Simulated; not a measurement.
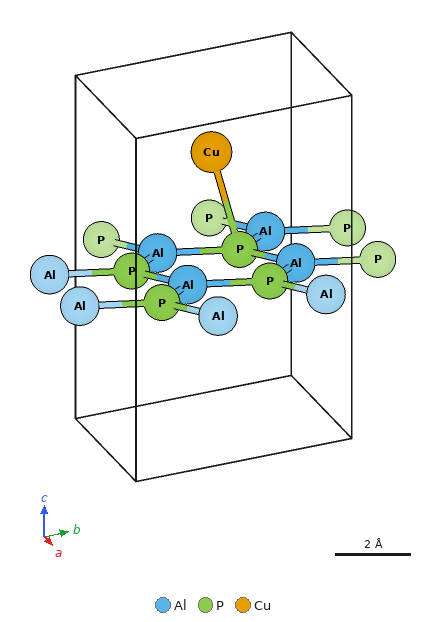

The input geometry (ball-and-stick view of the cell of the calculation, with the vacuum cut short, seen slightly off an axis; neighbours outside the cell are drawn fainter). An atom can appear more than once, as a periodic image.

## Single-point calculation of Al4CuP4 (part 1 of 2)

Al4CuP4 (slab, 9 atoms in the cell), computed with DFT PBE+D3(BJ), scalar-relativistic, plane waves, PAW, PAW set soft_1, spin-polarised.

Figures and captions count atoms from 1; the log counts them from 0 in places.

**Input file**
```yaml
crystal:
  lattice:
    - [7.8526112915, -1.0e-10, 0.0]
    - [-3.9263056457, 6.8005608646, 0.0]
    - [0.0, 0.0, 17.4087508995]
  atoms:
    - { symbol: Al, position: [0.1666666667, 0.3333333333, 0.230272173] }
    - { symbol: Al, position: [0.1666666667, 0.8333333333, 0.230272173] }
    - { symbol: Al, position: [0.6666666667, 0.3333333333, 0.230272173] }
    - { symbol: Al, position: [0.6666666667, 0.8333333333, 0.230272173] }
    - { symbol: P, position: [0.3333333333, 0.1666666667, 0.2297695006] }
    - { symbol: P, position: [0.3333333333, 0.6666666667, 0.2297695006] }
    - { symbol: P, position: [0.8333333333, 0.1666666667, 0.2297695006] }
    - { symbol: P, position: [0.8333333333, 0.6666666667, 0.2297695006] }
    - { symbol: Cu, position: [0.1666666667, 0.5833333333, 0.3738781109], spin: 1.0 }
basis:
  ecutwfc: 420
kpoints:
  mp_grid: { grid: [6, 6, 1] }
hamiltonian:
  xc: pbe
  pseudopotentials: { kind: paw, paw: { folder: soft_1 } }
  dispersion: d3bj
scf:
  occupations: { method: gaussian, width: 0.05 }
output:
  forces: true
  eigenvalues: true
  populations: true
magnetization:
  spin_polarized: true
efield:
  axis: 3
  dipole_correction: true
  ramp_width: 0.04
```

Hardware: 1 thread of Arm Neoverse V2, 24 GiB of memory available, shared host.

Run as:
```bash
dft run input.yaml --threads 1 --pin off --max-ram 3072MiB --backend cpu --events-out ev --progress --plain --runs-dir out
```

**The program's output**
```
Engine: dft, aarch64-unknown-linux-gnu
Pseudopotentials: kind: paw
Pseudopotential: Al, paw, valence charge 3, recommended cutoff 420 eV (normal), [file]
Pseudopotential: P, paw, valence charge 5, recommended cutoff 420 eV (normal), [file]
Pseudopotential: Cu, paw, valence charge 19, recommended cutoff 420 eV (normal), [file]
Functional definition: PBE
  parameter kappa = 0.804
  parameter beta = 0.06672455060314922
  exchange = pbe_x(kappa = kappa, mu = beta*pi^2/3)
  correlation = pbe_c(beta = beta)
Crystal: 9 atoms, lattice volume = 929.665 Å³
Basis set: ecut = 420 eV, 18077 PW (Γ), exchange–correlation on 108×108×240 points (8 copies of the dense FFT grid, shifted against one another)
Bands: 35, of which v1, the nominal top of the filled ones, is band 26 counted from 1 (25 counted from 0)
Symmetry: 2 space group operations
k-points: 13 of 36 (time reversal used)
Non-local potential: Al, projectors of the file, l = 0: 2, l = 1: 2, l = 2: 1
Non-local potential: P, projectors of the file, l = 0: 2, l = 1: 2, l = 2: 1
Non-local potential: Cu, projectors of the file, l = 0: 3, l = 1: 2, l = 2: 3, l = 3: 1
PAW form: soft (Blöchl's): semilocal exchange-correlation on the pseudo side does not see the compensation charge
PAW one-centre angular grid: Al, 110 points (default); XC on 64 Gauss nodes
PAW one-centre angular grid: P, 110 points (default); XC on 64 Gauss nodes
PAW one-centre angular grid: Cu, 590 points (default); XC on 64 Gauss nodes
Initial density: superposition of atomic densities (neutral atoms: chi_scale 0, normalization atom)
Starting moments: Σ|m| = 1 μB on 1 of 9 sites
Initial wavefunctions: pseudopotential atomic-orbital guess
Functional: x = pbe(κ = 0.804, μ = 0.2195149727645171), c = pbe(β = 0.06672455060314922)
SCF iter   1: F=—  HF=-11800.182233 eV  |F-HF|=—  |Δ(HF+E_count)|=         —  Δρ=2.44e-2 (↑2.44e-2 ↓1.44e-2)  dr2=1.84e1  dr2_m=4.60e-1  M=0.767 μB ∫|m|=0.897 μB  β_m=0.30  ethr=3.10e-3  p=0.000 e·Å  D=1.19e-6 V/Å  ΔV_dip=-0.00 eV  dr2_dipole=3.86e-1  V_vac-E_F(+/−)=4.54/4.54 eV  ⟨swp⟩=13.5  Hψ=6064  notcnv=0
efield: sawtooth ramp at fractional position 0.7818 (placed from the atoms, in the widest stretch of the axis that holds none; the zero of the levels goes with the place), width 0.0400; the density the first Hamiltonian is built on has a dipole p = 0.000 e·Å; the dipole correction subtracts the counter field D = 1.19e-6 V/Å, which shifts the + side's vacuum level by -0.00 eV against the − side's; the planar-averaged density in the ramp window peaks in size at 1.9e-6 e/Å³
preconditioner: auto → LDOS  [metal: Δε(μ)=0.007 eV  Ē_g=6.450 eV  σ=0.050 eV  W_gap=0.08  n_scr=68 (ndim 8)  ℏωp=7.8 eV  f_vac=0.651  D(μ)=6.43/eV (n_scr^D=24)]
spin=Collinear: LDOS preconditioning applied to the charge; magnetization (m = ρ↑ − ρ↓) channel mixes plain (no charge-response kernel on spin).
SCF iter   2: F=—  HF=-11798.396707 eV  |F-HF|=—  |Δ(HF+E_count)|=    1.79e0  Δρ=1.61e-2 (↑1.61e-2 ↓1.08e-2)  dr2=5.86e0  dr2_m=9.80e-1  M=0.507 μB ∫|m|=0.548 μB  β_m=0.30  ethr=3.10e-3  p=-0.084 e·Å  D=-1.63e-2 V/Å  ΔV_dip=0.28 eV  dr2_dipole=1.69e-1  V_vac-E_F(+/−)=4.43/4.15 eV  ⟨swp⟩=2.0  Hψ=1718  notcnv=0  defer=72  κ⁻¹=1.0e0(r=1)
SCF iter   3: F=—  HF=-11797.645284 eV  |F-HF|=—  |Δ(HF+E_count)|=   7.51e-1  Δρ=1.68e-2 (↑1.68e-2 ↓1.08e-2)  dr2=7.24e0  dr2_m=1.41e-1  M=0.811 μB ∫|m|=0.932 μB  β_m=0.30  ethr=3.10e-3  p=-0.150 e·Å  D=-2.92e-2 V/Å  ΔV_dip=0.51 eV  dr2_dipole=2.49e-1  V_vac-E_F(+/−)=4.12/3.61 eV  ⟨swp⟩=2.2  Hψ=1790  notcnv=0  defer=67  κ⁻¹=4.5e-1(r=2)
SCF iter   4: F=—  HF=-11797.225716 eV  |F-HF|=—  |Δ(HF+E_count)|=   4.20e-1  Δρ=1.17e-2 (↑1.17e-2 ↓3.40e-3)  dr2=1.75e0  dr2_m=3.47e-1  M=0.716 μB ∫|m|=0.757 μB  β_m=0.30  ethr=3.10e-3  p=-0.202 e·Å  D=-3.94e-2 V/Å  ΔV_dip=0.69 eV  dr2_dipole=1.17e-1  V_vac-E_F(+/−)=4.09/3.41 eV  ⟨swp⟩=2.9  Hψ=1446  notcnv=0  defer=67  κ⁻¹=4.4e-3(r=3)
SCF iter   5: F=—  HF=-11797.238060 eV  |F-HF|=—  |Δ(HF+E_count)|=   1.23e-2  Δρ=9.63e-3 (↑9.63e-3 ↓2.15e-3)  dr2=8.50e-1  dr2_m=2.48e-1  M=0.779 μB ∫|m|=0.807 μB  β_m=0.30  ethr=3.10e-3  p=-0.180 e·Å  D=-3.51e-2 V/Å  ΔV_dip=0.61 eV  dr2_dipole=5.03e-2  V_vac-E_F(+/−)=4.09/3.48 eV  ⟨swp⟩=1.7  Hψ=1166  notcnv=0  defer=63  κ⁻¹=1.7e-3(r=4)
SCF iter   6: F=—  HF=-11797.240340 eV  |F-HF|=—  |Δ(HF+E_count)|=   2.28e-3  Δρ=6.44e-3 (↑6.44e-3 ↓3.34e-3)  dr2=1.66e-1  dr2_m=1.96e-1  M=0.845 μB ∫|m|=0.864 μB  β_m=0.30  ethr=1.67e-3  p=-0.156 e·Å  D=-3.03e-2 V/Å  ΔV_dip=0.53 eV  dr2_dipole=1.31e-2  V_vac-E_F(+/−)=4.12/3.59 eV  ⟨swp⟩=2.0  Hψ=1018  notcnv=0  defer=70  κ⁻¹=4.8e-4(r=5)
SCF iter   7: F=—  HF=-11797.253037 eV  |F-HF|=—  |Δ(HF+E_count)|=   1.27e-2  Δρ=4.14e-3 (↑4.14e-3 ↓3.76e-3)  dr2=1.80e-2  dr2_m=1.31e-1  M=0.917 μB ∫|m|=0.933 μB  β_m=0.30  ethr=3.26e-4  p=-0.130 e·Å  D=-2.54e-2 V/Å  ΔV_dip=0.44 eV  dr2_dipole=1.83e-3  V_vac-E_F(+/−)=4.14/3.69 eV  ⟨swp⟩=2.4  Hψ=1387  notcnv=0  defer=72  κ⁻¹=1.6e-4(r=6)
SCF iter   8: F=—  HF=-11797.274100 eV  |F-HF|=—  |Δ(HF+E_count)|=   2.11e-2  Δρ=3.38e-3 (↑3.38e-3 ↓2.55e-3)  dr2=8.19e-3  dr2_m=7.44e-2  M=0.955 μB ∫|m|=0.973 μB  β_m=0.30  ethr=3.53e-5  p=-0.116 e·Å  D=-2.26e-2 V/Å  ΔV_dip=0.39 eV  dr2_dipole=3.97e-4  V_vac-E_F(+/−)=4.16/3.76 eV  ⟨swp⟩=2.4  Hψ=1384  notcnv=0  defer=72  κ⁻¹=3.8e-5(r=7)
SCF iter   9: F=—  HF=-11797.286937 eV  |F-HF|=—  |Δ(HF+E_count)|=   1.28e-2  Δρ=2.56e-3 (↑2.56e-3 ↓2.02e-3)  dr2=3.54e-3  dr2_m=4.46e-2  M=0.974 μB ∫|m|=0.994 μB  β_m=0.30  ethr=1.61e-5  p=-0.113 e·Å  D=-2.21e-2 V/Å  ΔV_dip=0.38 eV  dr2_dipole=1.27e-4  V_vac-E_F(+/−)=4.17/3.79 eV  ⟨swp⟩=2.5  Hψ=1211  notcnv=0  defer=72  κ⁻¹=7.2e-6(r=8)
SCF iter  10: F=—  HF=-11797.294050 eV  |F-HF|=—  |Δ(HF+E_count)|=   7.11e-3  Δρ=1.85e-3 (↑1.85e-3 ↓1.74e-3)  dr2=3.20e-4  dr2_m=2.74e-2  M=0.987 μB ∫|m|=1.009 μB  β_m=1.20  ethr=6.94e-6  p=-0.111 e·Å  D=-2.16e-2 V/Å  ΔV_dip=0.38 eV  dr2_dipole=2.69e-6  V_vac-E_F(+/−)=4.19/3.81 eV  ⟨swp⟩=2.0  Hψ=983  notcnv=0  defer=72
Mixer restart at iter 10: flushing history
spin-set hold released at iteration 10 (site moments contracting): the magnetisation degrees of freedom join the quasi-Newton model from the next iteration; the mixer history was flushed
SCF iter  11: F=—  HF=-11797.294677 eV  |F-HF|=—  |Δ(HF+E_count)|=   6.27e-4  Δρ=1.17e-4 (↑1.17e-4 ↓1.10e-4)  dr2=5.66e-4  dr2_m=3.10e-5  M=1.000 μB ∫|m|=1.033 μB  β_m=0.32  ethr=6.27e-7  p=-0.111 e·Å  D=-2.16e-2 V/Å  ΔV_dip=0.38 eV  dr2_dipole=5.44e-5  V_vac-E_F(+/−)=4.20/3.83 eV  ⟨swp⟩=3.7  Hψ=2117  notcnv=0  defer=72
density mixer auto → msr1: a metal under ldos (density of states about μ 0.29 of a free-electron gas's, 68 screened modes)
SCF iter  12: F=—  HF=-11797.300389 eV  |F-HF|=—  |Δ(HF+E_count)|=   5.71e-3  Δρ=1.02e-4 (↑1.02e-4 ↓6.91e-5)  dr2=2.07e-4  dr2_m=3.95e-5  M=1.000 μB ∫|m|=1.033 μB  β_m=0.66  ethr=6.27e-7  p=-0.113 e·Å  D=-2.20e-2 V/Å  ΔV_dip=0.38 eV  dr2_dipole=1.80e-5  V_vac-E_F(+/−)=4.21/3.82 eV  ⟨swp⟩=2.0  Hψ=1483  notcnv=0  defer=72
SCF iter  13: F=—  HF=-11797.307085 eV  |F-HF|=—  |Δ(HF+E_count)|=   6.70e-3  Δρ=5.86e-4 (↑4.86e-4 ↓5.86e-4)  dr2=6.65e-3  dr2_m=3.82e-5  M=1.000 μB ∫|m|=1.036 μB  β_m=0.45  ethr=4.05e-7  p=-0.118 e·Å  D=-2.30e-2 V/Å  ΔV_dip=0.40 eV  dr2_dipole=2.42e-5  V_vac-E_F(+/−)=4.23/3.83 eV  ⟨swp⟩=3.0  Hψ=1623  notcnv=0  defer=72
SCF iter  14: F=—  HF=-11797.305872 eV  |F-HF|=—  |Δ(HF+E_count)|=   1.21e-3  Δρ=3.52e-5 (↑3.52e-5 ↓3.20e-5)  dr2=8.30e-6  dr2_m=7.96e-6  M=1.000 μB ∫|m|=1.036 μB  β_m=0.64  ethr=4.05e-7  p=-0.118 e·Å  D=-2.30e-2 V/Å  ΔV_dip=0.40 eV  dr2_dipole=7.11e-8  V_vac-E_F(+/−)=4.22/3.82 eV  ⟨swp⟩=3.0  Hψ=1896  notcnv=0  defer=71
SCF iter  15: F=—  HF=-11797.305975 eV  |F-HF|=—  |Δ(HF+E_count)|=   1.03e-4  Δρ=1.55e-5 (↑1.55e-5 ↓1.48e-5)  dr2=1.26e-6  dr2_m=1.72e-6  M=1.000 μB ∫|m|=1.036 μB  β_m=0.82  ethr=1.63e-8  p=-0.118 e·Å  D=-2.30e-2 V/Å  ΔV_dip=0.40 eV  dr2_dipole=4.59e-8  V_vac-E_F(+/−)=4.22/3.82 eV  ⟨swp⟩=3.6  Hψ=1769  notcnv=0  defer=71
SCF iter  16: F=—  HF=-11797.305987 eV  |F-HF|=—  |Δ(HF+E_count)|=   1.18e-5  Δρ=5.57e-6 (↑5.57e-6 ↓4.04e-6)  dr2=1.95e-6  dr2_m=9.02e-8  M=1.000 μB ∫|m|=1.035 μB  β_m=0.72  ethr=2.47e-9  p=-0.118 e·Å  D=-2.29e-2 V/Å  ΔV_dip=0.40 eV  dr2_dipole=2.98e-8  V_vac-E_F(+/−)=4.22/3.82 eV  ⟨swp⟩=3.3  Hψ=1884  notcnv=0  defer=71
SCF iter  17: F=—  HF=-11797.305987 eV  |F-HF|=—  |Δ(HF+E_count)|=   1.54e-7  Δρ=3.05e-6 (↑3.05e-6 ↓2.14e-6)  dr2=5.74e-7  dr2_m=2.61e-8  M=1.000 μB ∫|m|=1.035 μB  β_m=0.64  ethr=2.47e-9  p=-0.118 e·Å  D=-2.29e-2 V/Å  ΔV_dip=0.40 eV  dr2_dipole=2.49e-8  V_vac-E_F(+/−)=4.22/3.82 eV  ⟨swp⟩=2.9  Hψ=1355  notcnv=0  defer=71
SCF iter  18: F=—  HF=-11797.305987 eV  |F-HF|=—  |Δ(HF+E_count)|=   4.76e-8  Δρ=1.38e-6 (↑1.38e-6 ↓8.05e-7)  dr2=3.76e-8  dr2_m=3.30e-9  M=1.000 μB ∫|m|=1.035 μB  β_m=0.66  ethr=1.96e-10  p=-0.118 e·Å  D=-2.29e-2 V/Å  ΔV_dip=0.40 eV  dr2_dipole=1.91e-9  V_vac-E_F(+/−)=4.22/3.82 eV  ⟨swp⟩=17.1  Hψ=5807  notcnv=0
SCF iter  19: F=—  HF=-11797.305987 eV  |F-HF|=—  |Δ(HF+E_count)|=   7.08e-8  Δρ=2.36e-7 (↑1.91e-7 ↓2.36e-7)  dr2=2.06e-9  dr2_m=1.56e-10  M=1.000 μB ∫|m|=1.035 μB  β_m=0.65  ethr=7.36e-11  p=-0.118 e·Å  D=-2.29e-2 V/Å  ΔV_dip=0.40 eV  dr2_dipole=9.59e-12  V_vac-E_F(+/−)=4.22/3.82 eV  ⟨swp⟩=5.2  Hψ=2890  notcnv=0
SCF iter  20: F=-11797.305987 eV  HF=-11797.305987 eV  |F-HF|=8.08e-10  |Δ(HF+E_count)|=   1.05e-8  Δρ=1.13e-7 (↑1.13e-7 ↓1.09e-7)  dr2=5.79e-10  dr2_m=3.84e-11  M=1.000 μB ∫|m|=1.035 μB  ethr=4.04e-12  p=-0.118 e·Å  D=-2.29e-2 V/Å  ΔV_dip=0.40 eV  dr2_dipole=5.54e-12  V_vac-E_F(+/−)=4.22/3.82 eV  ⟨swp⟩=3.7  Hψ=2298  notcnv=0
SCF 1 converged in 20 iterations: F = -11797.305987 eV  dr2 = 5.79e-10
  greatest PAW one-centre occupation: 1.000 electrons in one spin orbital (limit 2), on the Cu atom at site 8 (counted from 0), in its partial waves of l = 0
```
